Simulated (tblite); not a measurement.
## Geometry relaxation of PH$_{3}$S$_{3}$ (charge −1)

- system: PH$_{3}$S$_{3}$, charge −1, multiplicity 2
- method: GFN2-xTB geometry optimisation, gas phase (tblite 0.8.0)

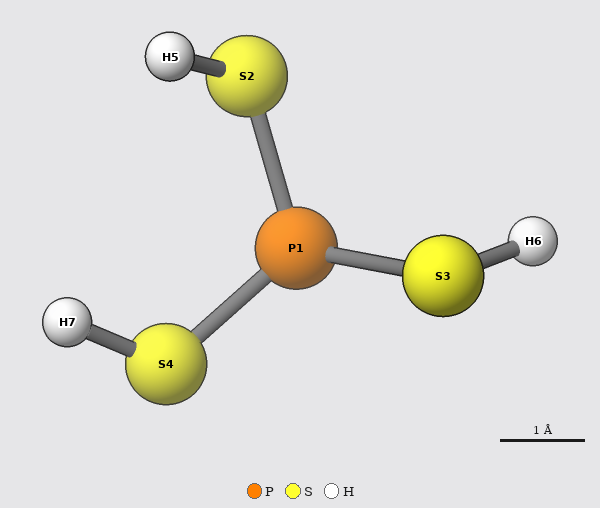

The structure as given in the input (ball-and-stick view, seen on its broad side; atoms are numbered from 1 in the order of the input).

## Input file
```
{"job": {"kind": "relax", "xc": "GFN2-xTB", "basis": "xTB"}, "charge": -1, "multiplicity": 2}
P      0.246044    -0.289368    -0.560110
S     -0.157955     1.812664    -0.421096
S      1.929104    -0.754652     0.657419
S     -1.434638    -1.518533    -0.323038
H     -1.075047     2.150444     0.556806
H      3.052148    -0.458286    -0.111153
H     -2.577760    -0.901039     0.210750
```

The first line tells a small driver script what to run in tblite; the rest is the geometry in Å.

Hardware: 1 CPU thread, shared host.

Run as:
```bash
OMP_NUM_THREADS=1 python <driver script> task.json out
```

## Output
```
step      E/eV     max force
  0    -380.96555    3.760
  1    -381.29206    2.649
  2    -381.67750    1.375
  3    -381.76871    0.816
  4    -381.82406    0.416
  5    -381.83024    0.399
  6    -381.85848    0.484
  7    -381.87685    0.558
  8    -381.89707    0.605
  9    -381.92011    0.679
 10    -381.94384    0.517
 11    -381.95629    0.356
 12    -381.96252    0.272
 13    -381.96537    0.260
 14    -381.96799    0.231
 15    -381.97213    0.268
 16    -381.97663    0.252
 17    -381.97947    0.147
 18    -381.98096    0.143
 19    -381.98291    0.202
 20    -381.98670    0.281
 21    -381.99327    0.292
 22    -381.99850    0.343
 23    -382.00206    0.262
 24    -382.00534    0.142
 25    -382.00613    0.121
 26    -382.00787    0.103
 27    -382.00973    0.145
 28    -382.01292    0.199
 29    -382.01720    0.254
 30    -382.02124    0.228
 31    -382.02414    0.142
 32    -382.02530    0.082
 33    -382.02556    0.117
 34    -382.02616    0.088
 35    -382.02677    0.080
 36    -382.02834    0.126
 37    -382.03106    0.250
 38    -382.03536    0.405
 39    -382.04131    0.476
 40    -382.05174    0.404
 41    -382.06080    0.206
 42    -382.06300    0.408
 43    -382.06777    0.300
 44    -382.06992    0.158
 45    -382.07147    0.124
 46    -382.07394    0.163
 47    -382.07654    0.188
 48    -382.08080    0.226
 49    -382.08597    0.211
 50    -382.09317    0.287
 51    -382.09513    0.432
 52    -382.10658    0.191
 53    -382.11174    0.194
 54    -382.11568    0.098
 55    -382.11680    0.120
 56    -382.11780    0.116
 57    -382.11901    0.096
 58    -382.12018    0.074
 59    -382.12131    0.091
 60    -382.12223    0.127
 61    -382.12355    0.163
 62    -382.12591    0.203
 63    -382.13000    0.264
 64    -382.13454    0.278
 65    -382.13962    0.158
 66    -382.14232    0.095
 67    -382.14282    0.074
 68    -382.14181    0.246
 69    -382.14349    0.087
 70    -382.14370    0.043
 71    -382.14388    0.035
 72    -382.14403    0.031
 73    -382.14418    0.030
 74    -382.14435    0.040
 75    -382.14460    0.055
 76    -382.14509    0.078
 77    -382.14605    0.103
 78    -382.14766    0.110
 79    -382.14929    0.070
 80    -382.14982    0.200
 81    -382.15016    0.049
 82    -382.15079    0.053
 83    -382.15103    0.074
 84    -382.15145    0.102
 85    -382.15179    0.065
 86    -382.15230    0.085
 87    -382.15274    0.034
 88    -382.15226    0.206
 89    -382.15293    0.017
 90    -382.15305    0.006
```

## Trajectory as extended XYZ (Å, eV, eV/Å), 31 frames, from step=0 to step=90
```
7
Properties=species:S:1:pos:R:3:forces:R:3 step=0 energy=-380.96555
P     0.2460   -0.2894   -0.5601    0.5710   1.4990   0.2350
S    -0.1580    1.8127   -0.4211   -0.3730   1.6630  -0.2950
S     1.9291   -0.7547    0.6574    1.9530  -0.1210   0.2290
S    -1.4346   -1.5185   -0.3230   -3.2870  -1.8260   0.0530
H    -1.0750    2.1504    0.5568    0.5250  -0.7890  -0.3270
H     3.0521   -0.4583   -0.1112   -0.6320  -0.2600   0.4010
H    -2.5778   -0.9010    0.2108    1.2430  -0.1650  -0.2960
7
Properties=species:S:1:pos:R:3:forces:R:3 step=3 energy=-381.76871
P     0.2719   -0.1925   -0.5358    0.0130   0.0620   0.2210
S    -0.1710    1.9259   -0.4530    0.2130   0.2860  -0.2330
S     2.0379   -0.7654    0.6951   -0.4430   0.0300   0.5200
S    -1.6215   -1.6615   -0.3395    0.0690  -0.7190  -0.3790
H    -1.0427    2.0897    0.5437    0.0530  -0.3230   0.1230
H     3.0249   -0.4672   -0.1060    0.2650   0.1650  -0.4960
H    -2.5177   -0.8878    0.2051   -0.1710   0.5000   0.2450
7
Properties=species:S:1:pos:R:3:forces:R:3 step=6 energy=-381.85848
P     0.2868   -0.1744   -0.4996   -0.0410  -0.0760  -0.1300
S    -0.1443    1.9814   -0.4716    0.1180  -0.2010   0.2180
S     2.0171   -0.7290    0.7375    0.0600   0.3710  -0.2030
S    -1.6910   -1.7505   -0.3692    0.0180   0.1180   0.0670
H    -1.0133    2.0230    0.5458    0.1350  -0.1120  -0.0730
H     3.0085   -0.4583   -0.1447   -0.4430  -0.0740   0.1800
H    -2.4819   -0.8510    0.2115    0.1530  -0.0260  -0.0600
7
Properties=species:S:1:pos:R:3:forces:R:3 step=9 energy=-381.92011
P     0.2847   -0.2091   -0.4888   -0.2810   0.2450  -0.5670
S    -0.0816    1.9688   -0.4444    0.1640  -0.2540   0.0690
S     1.9522   -0.6104    0.7457    0.2910   0.0620   0.3180
S    -1.7103   -1.7696   -0.3805    0.1040  -0.1450   0.0230
H    -0.9652    1.9406    0.5431   -0.0380  -0.0120   0.0800
H     2.9211   -0.4545   -0.1687   -0.1820  -0.0270   0.0170
H    -2.4192   -0.8246    0.2031   -0.0590   0.1300   0.0600
7
Properties=species:S:1:pos:R:3:forces:R:3 step=12 energy=-381.96252
P     0.2628   -0.2072   -0.5417    0.2200   0.0890  -0.1320
S    -0.0284    1.9304   -0.4174   -0.0380  -0.0230  -0.0330
S     1.9356   -0.5280    0.7791   -0.1360  -0.0320   0.0920
S    -1.7122   -1.7865   -0.3791   -0.0590  -0.0120   0.0760
H    -0.9392    1.8913    0.5490   -0.0280   0.0160   0.0700
H     2.8472   -0.4572   -0.1809    0.0470  -0.0120  -0.0630
H    -2.3838   -0.8015    0.2006   -0.0060  -0.0240  -0.0090
7
Properties=species:S:1:pos:R:3:forces:R:3 step=15 energy=-381.97213
P     0.2934   -0.1852   -0.5731    0.1530  -0.0300  -0.0220
S    -0.0367    1.9252   -0.4207   -0.0660   0.0310   0.0550
S     1.9308   -0.5369    0.7906   -0.0040   0.0610  -0.2610
S    -1.7217   -1.7945   -0.3668   -0.0060  -0.0190   0.0370
H    -0.9445    1.8969    0.5593    0.0500  -0.0250  -0.0160
H     2.8501   -0.4613   -0.1812   -0.1090  -0.0360   0.1980
H    -2.3894   -0.8029    0.2014   -0.0190   0.0180   0.0080
7
Properties=species:S:1:pos:R:3:forces:R:3 step=18 energy=-381.98096
P     0.3434   -0.1666   -0.6223   -0.1090  -0.0070  -0.0860
S    -0.0410    1.9171   -0.4146    0.0070   0.0810  -0.0030
S     1.9088   -0.5208    0.7850   -0.0470   0.0240  -0.0240
S    -1.7328   -1.8072   -0.3467    0.0260  -0.0100   0.0350
H    -0.9393    1.8862    0.5732    0.0120  -0.0880   0.0140
H     2.8320   -0.4699   -0.1670    0.1270  -0.0300   0.0580
H    -2.3891   -0.7975    0.2021   -0.0150   0.0300   0.0060
7
Properties=species:S:1:pos:R:3:forces:R:3 step=21 energy=-381.99327
P     0.3703   -0.1487   -0.7166   -0.1330   0.2600   0.0190
S    -0.0473    1.9284   -0.4035    0.0370  -0.0650  -0.1210
S     1.8603   -0.4904    0.7527   -0.1750  -0.0850   0.1800
S    -1.7284   -1.8153   -0.3041   -0.0300   0.0920   0.0870
H    -0.9282    1.8441    0.5942   -0.0110  -0.1240   0.0200
H     2.8518   -0.4935   -0.1171    0.2420  -0.0090  -0.1300
H    -2.3966   -0.7834    0.2039    0.0700  -0.0690  -0.0540
7
Properties=species:S:1:pos:R:3:forces:R:3 step=24 energy=-382.00534
P     0.3711   -0.1101   -0.7687    0.0330   0.0500   0.0440
S    -0.0602    1.9411   -0.4104   -0.0610   0.0040   0.0120
S     1.8282   -0.4946    0.7295    0.0430  -0.0630  -0.0620
S    -1.7245   -1.8136   -0.2683    0.0670   0.0300   0.0300
H    -0.9236    1.8090    0.6048    0.0490  -0.0720  -0.0610
H     2.8960   -0.5110   -0.0800   -0.1340   0.0180   0.0440
H    -2.4050   -0.7796    0.2027    0.0040   0.0340  -0.0080
7
Properties=species:S:1:pos:R:3:forces:R:3 step=27 energy=-382.00973
P     0.3825   -0.0857   -0.7896    0.0070  -0.1240  -0.0750
S    -0.0690    1.9455   -0.4121    0.0090   0.1150  -0.0360
S     1.8107   -0.4988    0.7195   -0.0290  -0.0520   0.1000
S    -1.7144   -1.8096   -0.2466    0.0950   0.0430   0.0200
H    -0.9130    1.7752    0.6037   -0.0570  -0.0500   0.0540
H     2.8877   -0.5150   -0.0651   -0.0180   0.0210  -0.0590
H    -2.4025   -0.7704    0.1998   -0.0080   0.0460  -0.0040
7
Properties=species:S:1:pos:R:3:forces:R:3 step=30 energy=-382.02124
P     0.4193   -0.0376   -0.9041    0.0080  -0.0220  -0.0310
S    -0.0996    1.9595   -0.4118    0.0210  -0.0280  -0.0360
S     1.7230   -0.5168    0.6866   -0.1300  -0.0700   0.1730
S    -1.6213   -1.7522   -0.1496   -0.0050   0.0720   0.0410
H    -0.8882    1.6468    0.6119   -0.0820   0.0130   0.0560
H     2.8507   -0.5277   -0.0095    0.1220   0.0400  -0.1530
H    -2.4020   -0.7307    0.1861    0.0660  -0.0050  -0.0500
7
Properties=species:S:1:pos:R:3:forces:R:3 step=33 energy=-382.02556
P     0.4332   -0.0394   -0.9075   -0.0090  -0.0130  -0.0230
S    -0.1084    1.9473   -0.4155    0.0330   0.0010   0.0170
S     1.7113   -0.5459    0.6993    0.0350  -0.0130  -0.0480
S    -1.5864   -1.7203   -0.1332    0.0070  -0.1040   0.0370
H    -0.8990    1.6424    0.6124   -0.0650  -0.0060   0.0170
H     2.8320   -0.5171   -0.0238    0.0000   0.0210   0.0280
H    -2.4008   -0.7258    0.1779   -0.0010   0.1140  -0.0280
7
Properties=species:S:1:pos:R:3:forces:R:3 step=36 energy=-382.02834
P     0.4339   -0.0362   -0.9204   -0.0100  -0.0250   0.0350
S    -0.1076    1.9475   -0.4109   -0.0400  -0.0480   0.0840
S     1.7083   -0.5484    0.6893   -0.0040  -0.0240  -0.0300
S    -1.5892   -1.7298   -0.1186   -0.0660   0.0890   0.0580
H    -0.9068    1.6347    0.6152    0.0080   0.0160  -0.0690
H     2.8392   -0.5158   -0.0153    0.0110   0.0310  -0.0110
H    -2.3958   -0.7109    0.1702    0.1010  -0.0380  -0.0660
7
Properties=species:S:1:pos:R:3:forces:R:3 step=39 energy=-382.04131
P     0.4168   -0.0640   -0.9220    0.0170  -0.0050   0.0670
S    -0.1058    1.9141   -0.3735   -0.1420  -0.0680   0.1760
S     1.7080   -0.6235    0.6580    0.0430  -0.0160  -0.0720
S    -1.5614   -1.7168   -0.0302   -0.2540   0.3940   0.0790
H    -0.9848    1.6192    0.6055    0.1410   0.0020  -0.1900
H     2.8470   -0.4648   -0.0240   -0.0470   0.0300   0.0180
H    -2.3378   -0.6230    0.0958    0.2420  -0.3380  -0.0790
7
Properties=species:S:1:pos:R:3:forces:R:3 step=42 energy=-382.06300
P     0.4078   -0.0796   -0.9604    0.0220   0.0070   0.0720
S    -0.1307    1.8643   -0.3087    0.0910  -0.0160  -0.0550
S     1.6699   -0.7551    0.5920    0.2390   0.0830  -0.1810
S    -1.4776   -1.6064    0.1564   -0.2440   0.3270  -0.0170
H    -1.0701    1.5188    0.5712   -0.0470  -0.0800   0.0410
H     2.8143   -0.3878   -0.0136   -0.1360  -0.0280   0.1240
H    -2.2317   -0.5129   -0.0272    0.0760  -0.2930   0.0170
7
Properties=species:S:1:pos:R:3:forces:R:3 step=45 energy=-382.07147
P     0.4073   -0.0788   -0.9648    0.0320  -0.0110   0.0530
S    -0.1361    1.8584   -0.2986    0.0610  -0.0520   0.0030
S     1.6809   -0.7839    0.5648    0.0720   0.0510  -0.0520
S    -1.4793   -1.5776    0.1947   -0.0540   0.0900   0.0080
H    -1.0915    1.5045    0.5654    0.0040  -0.0600   0.0030
H     2.8216   -0.3749   -0.0001   -0.0030   0.0280   0.0080
H    -2.2210   -0.5066   -0.0518   -0.1130  -0.0470  -0.0220
7
Properties=species:S:1:pos:R:3:forces:R:3 step=48 energy=-382.08080
P     0.4234   -0.0822   -0.9768   -0.0210  -0.0330  -0.0270
S    -0.1377    1.8309   -0.2861   -0.0760  -0.0110   0.1640
S     1.7083   -0.8297    0.5183   -0.0670  -0.0300   0.1370
S    -1.4615   -1.5035    0.2599   -0.1060   0.0720   0.0100
H    -1.1258    1.4827    0.5628    0.1760  -0.0370  -0.1380
H     2.8429   -0.3491    0.0223    0.1330   0.1030  -0.1150
H    -2.2676   -0.5079   -0.0908   -0.0390  -0.0640  -0.0320
7
Properties=species:S:1:pos:R:3:forces:R:3 step=51 energy=-382.09513
P     0.4349   -0.1149   -0.9686   -0.0380  -0.1730  -0.1390
S    -0.1002    1.7505   -0.1960   -0.0010   0.3350   0.0630
S     1.7952   -0.9040    0.4340    0.1260  -0.0240   0.1590
S    -1.5002   -1.3059    0.4344   -0.3500   0.1760  -0.1820
H    -1.1654    1.3586    0.5099    0.0690  -0.0460   0.0320
H     2.8779   -0.2319    0.0275   -0.0480   0.0110  -0.0720
H    -2.3604   -0.5111   -0.2316    0.2410  -0.2780   0.1400
7
Properties=species:S:1:pos:R:3:forces:R:3 step=54 energy=-382.11568
P     0.4388   -0.1451   -0.9319   -0.0050   0.0220   0.0540
S    -0.0622    1.7566   -0.1625   -0.0200  -0.0260  -0.0480
S     1.8464   -0.8852    0.4657   -0.0100   0.0420  -0.0210
S    -1.5837   -1.3057    0.4374   -0.0210  -0.0070   0.0080
H    -1.1439    1.3271    0.4903    0.0650   0.0350   0.0640
H     2.8754   -0.1846   -0.0196   -0.0030  -0.0250  -0.0020
H    -2.3888   -0.5218   -0.2698   -0.0060  -0.0430  -0.0550
7
Properties=species:S:1:pos:R:3:forces:R:3 step=57 energy=-382.11901
P     0.4489   -0.1383   -0.9246   -0.0360  -0.0230  -0.0190
S    -0.0571    1.7677   -0.1801   -0.0230   0.0150  -0.0140
S     1.8545   -0.8597    0.4798   -0.0160   0.0010   0.0340
S    -1.6049   -1.3262    0.4134    0.0400  -0.0270   0.0540
H    -1.1175    1.3421    0.5068    0.0390   0.0230   0.0610
H     2.8974   -0.1954   -0.0243    0.0040  -0.0010  -0.0220
H    -2.4394   -0.5490   -0.2614   -0.0080   0.0110  -0.0950
7
Properties=species:S:1:pos:R:3:forces:R:3 step=60 energy=-382.12223
P     0.4397   -0.1364   -0.9246   -0.0130  -0.0180   0.0250
S    -0.0602    1.7809   -0.2026   -0.0400   0.0000  -0.0220
S     1.8319   -0.8286    0.5088    0.0550   0.0280  -0.0420
S    -1.6008   -1.3676    0.3907   -0.0570   0.1040  -0.0350
H    -1.0877    1.3641    0.5372    0.0230   0.0190   0.0510
H     2.8903   -0.2162   -0.0378   -0.0570  -0.0410   0.0260
H    -2.4313   -0.5550   -0.2621    0.0890  -0.0910  -0.0020
7
Properties=species:S:1:pos:R:3:forces:R:3 step=63 energy=-382.13000
P     0.4161   -0.1558   -0.9168    0.0180   0.0760   0.0800
S    -0.0822    1.7792   -0.2246    0.0280  -0.0510  -0.0660
S     1.8166   -0.8186    0.5286   -0.0070   0.0380  -0.0960
S    -1.5875   -1.3402    0.4222   -0.1820   0.1590  -0.1060
H    -1.0498    1.3788    0.5982   -0.0090  -0.0150   0.0440
H     2.8558   -0.2226   -0.0623    0.0100  -0.0310   0.0390
H    -2.3871   -0.5796   -0.3357    0.1420  -0.1760   0.1060
7
Properties=species:S:1:pos:R:3:forces:R:3 step=66 energy=-382.14232
P     0.4056   -0.1590   -0.9047   -0.0100   0.0100   0.0020
S    -0.1015    1.7795   -0.2447    0.0540   0.0060  -0.0150
S     1.8312   -0.7950    0.5227   -0.0380  -0.0080   0.0090
S    -1.6460   -1.2609    0.4776   -0.0460   0.0530  -0.0460
H    -0.9761    1.3660    0.6698   -0.0350  -0.0090   0.0240
H     2.8768   -0.2201   -0.0730    0.0220   0.0120  -0.0200
H    -2.4081   -0.6692   -0.4381    0.0530  -0.0640   0.0450
7
Properties=species:S:1:pos:R:3:forces:R:3 step=69 energy=-382.14349
P     0.4007   -0.1659   -0.8977   -0.0050  -0.0040  -0.0100
S    -0.0980    1.7724   -0.2388    0.0630   0.0510  -0.0310
S     1.8399   -0.7929    0.5192   -0.0140  -0.0160   0.0130
S    -1.6682   -1.2311    0.4941    0.0150   0.0010   0.0160
H    -0.9675    1.3589    0.6789   -0.0540  -0.0140   0.0400
H     2.8804   -0.2100   -0.0803    0.0000   0.0030  -0.0130
H    -2.4054   -0.6902   -0.4658   -0.0050  -0.0210  -0.0150
7
Properties=species:S:1:pos:R:3:forces:R:3 step=72 energy=-382.14403
P     0.3979   -0.1698   -0.8958   -0.0020   0.0150   0.0040
S    -0.0958    1.7704   -0.2369    0.0210   0.0160   0.0150
S     1.8429   -0.7954    0.5175   -0.0080  -0.0040  -0.0080
S    -1.6756   -1.2046    0.5078   -0.0030  -0.0040   0.0000
H    -0.9632    1.3528    0.6869   -0.0040   0.0140  -0.0180
H     2.8780   -0.2044   -0.0850   -0.0100  -0.0070   0.0000
H    -2.4022   -0.7078   -0.4847    0.0060  -0.0290   0.0070
7
Properties=species:S:1:pos:R:3:forces:R:3 step=75 energy=-382.14460
P     0.3996   -0.1667   -0.8968    0.0000   0.0190   0.0150
S    -0.0831    1.7716   -0.2234   -0.0070  -0.0070   0.0320
S     1.8486   -0.8103    0.5057   -0.0110   0.0050  -0.0120
S    -1.6786   -1.1822    0.5206    0.0250  -0.0270   0.0320
H    -0.9795    1.3454    0.6714    0.0270   0.0320  -0.0360
H     2.8794   -0.1966   -0.0820   -0.0150  -0.0120   0.0000
H    -2.4046   -0.7199   -0.4859   -0.0190  -0.0100  -0.0320
7
Properties=species:S:1:pos:R:3:forces:R:3 step=78 energy=-382.14766
P     0.3940   -0.1316   -0.8959   -0.0230  -0.0060  -0.0120
S    -0.0458    1.8087   -0.2005   -0.0690  -0.0440   0.0740
S     1.8313   -0.8332    0.4866    0.0140   0.0110   0.0210
S    -1.6660   -1.1672    0.5441   -0.0020   0.0210  -0.0400
H    -0.9956    1.3937    0.6468    0.0760   0.0510  -0.0540
H     2.8761   -0.2199   -0.0779   -0.0240  -0.0110  -0.0090
H    -2.4121   -0.8094   -0.4937    0.0290  -0.0230   0.0200
7
Properties=species:S:1:pos:R:3:forces:R:3 step=81 energy=-382.15016
P     0.3652   -0.1097   -0.8821   -0.0020   0.0160  -0.0050
S    -0.0296    1.8478   -0.2050    0.0230   0.0070  -0.0280
S     1.7882   -0.8153    0.5114    0.0450   0.0110  -0.0160
S    -1.6458   -1.1906    0.5417    0.0060   0.0170   0.0270
H    -0.9627    1.4927    0.6749   -0.0320  -0.0230   0.0280
H     2.8423   -0.2703   -0.1043   -0.0200  -0.0210   0.0190
H    -2.3756   -0.9133   -0.5270   -0.0200  -0.0060  -0.0260
7
Properties=species:S:1:pos:R:3:forces:R:3 step=84 energy=-382.15145
P     0.3667   -0.1073   -0.8817    0.0080  -0.0060   0.0090
S    -0.0203    1.8462   -0.1955   -0.0190   0.0020   0.0170
S     1.8004   -0.8228    0.5009   -0.0210  -0.0040   0.0010
S    -1.6671   -1.1430    0.5593   -0.0550   0.0230  -0.0830
H    -0.9628    1.4808    0.6751    0.0130   0.0040  -0.0140
H     2.8486   -0.2620   -0.1048    0.0160   0.0020  -0.0110
H    -2.3837   -0.9505   -0.5437    0.0580  -0.0210   0.0810
7
Properties=species:S:1:pos:R:3:forces:R:3 step=87 energy=-382.15274
P     0.3529   -0.0842   -0.8753    0.0090  -0.0010   0.0030
S    -0.0020    1.8739   -0.1836    0.0070   0.0010  -0.0030
S     1.7816   -0.8262    0.4976   -0.0010   0.0070  -0.0060
S    -1.6820   -1.1022    0.5708    0.0140   0.0050   0.0310
H    -0.9514    1.5225    0.6822   -0.0120  -0.0030   0.0070
H     2.8385   -0.2876   -0.1157   -0.0030  -0.0060  -0.0010
H    -2.3557   -1.0550   -0.5664   -0.0140  -0.0020  -0.0300
7
Properties=species:S:1:pos:R:3:forces:R:3 step=90 energy=-382.15305
P     0.3494   -0.0767   -0.8733    0.0030   0.0000   0.0020
S     0.0061    1.8816   -0.1769    0.0000  -0.0010   0.0020
S     1.7771   -0.8294    0.4945    0.0020   0.0050  -0.0020
S    -1.6892   -1.0837    0.5762   -0.0010   0.0050   0.0000
H    -0.9516    1.5343    0.6821   -0.0040   0.0000   0.0010
H     2.8353   -0.2941   -0.1193   -0.0010  -0.0060  -0.0020
H    -2.3452   -1.0907   -0.5737    0.0010  -0.0030  -0.0020
```

## Results in brief

- outcome: converged
- total energy: −382.1530 eV
- wall time: 0.83 s
- peak memory: 0.18 GiB

Hardware: one thread of Arm Neoverse N1. The machine was shared with other jobs.
